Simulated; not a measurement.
Np¹²⁺ (Z = 93, 81 electrons); electrons: [Xe] 4f14 5d10 6s2 6p1. Theory: scalar-relativistic Kohn-Sham, r2SCAN, spin-unpolarised, spherical densities, finite nucleus (computed with the in-house radial solver).

```
Z 93
configuration [Hg] 6p1
relativity scalar-relativistic
functional r2scan,r2scan
spin unpolarised
nucleus finite rms 5.7436 fm
c 137.035999084
```

Wanted: the electron density ρ(r) on a logarithmic scale.

The density falls from 2.8×10⁶ electrons/bohr³ at the inner end (r = 0.00054 bohr) to 0.001 at r = 2.53 bohr, a common measure of the size of an atom or ion. The steps in the slope mark the shells; the radial density has its minima at 0.017, 0.074 and 0.21 bohr.

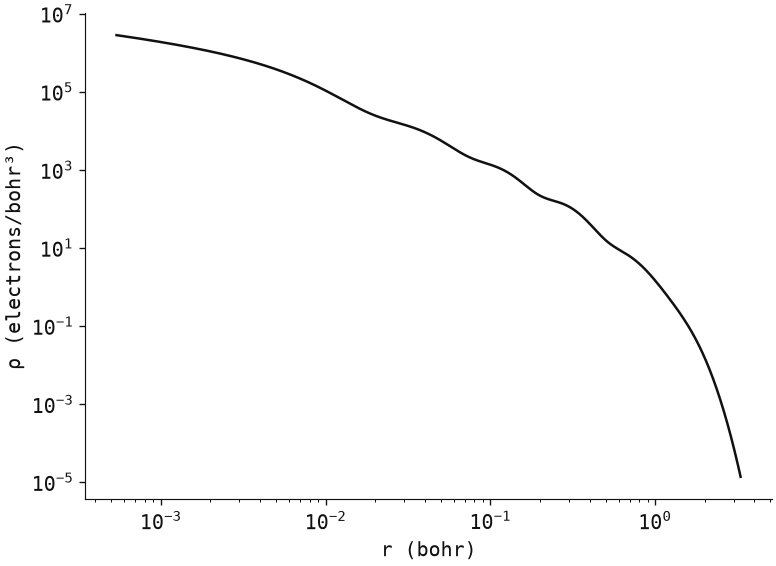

Run time: the run behind this took 0.14 s on one thread (processor not recorded).
